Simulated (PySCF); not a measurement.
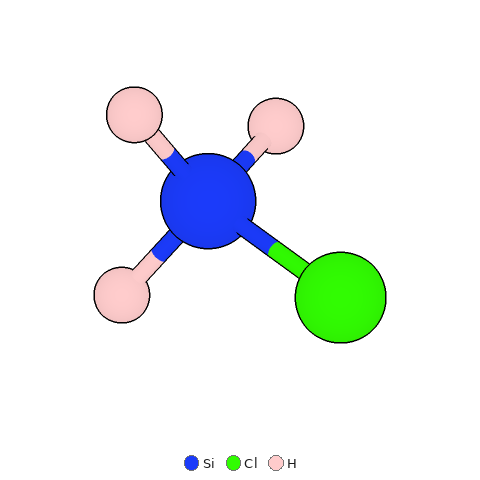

Geometry used (SiH₃Cl (chlorosilane), SMILES [SiH3]Cl).

Simulated rotational absorption lines between 75 and 110 GHz at 12 K: rigid rotor with the equilibrium constants and dipole of one optimised conformer (PBE0-D3(BJ)/def2-SVP, PySCF 2.14.0), commonest isotopes; no centrifugal distortion, hyperfine structure, internal rotation or nuclear-spin weights; lines within 1 MHz of each other are summed.

**What are the rotational constants, and what kind of rotor is it?**

Rotational constants A, B, C = 84.19, 6.554, 6.554 GHz; Ray's κ = −1.00, a prolate symmetric top.

**Which dipole components drive the lines?**

|μa|, |μb|, |μc| = 1.39, 0.00, 0.00 D; a-type lines carry 100 % of the intensity in this range.

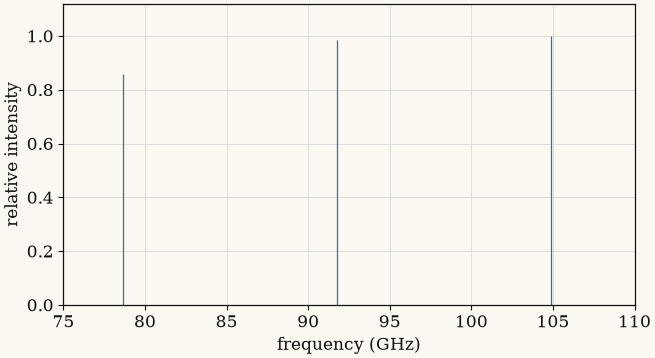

Known limits of this run: coarse grid, loose stop and no frequency check, small forces are noise and the end may be a saddle.

The PBE0-D3(BJ)/def2-SVP geometry optimisation behind this (5 atoms in its input) needed 6.1 s (wall time) on one thread of Arm Neoverse N1, with a peak memory of 0.27 GiB. The host was shared with other jobs.
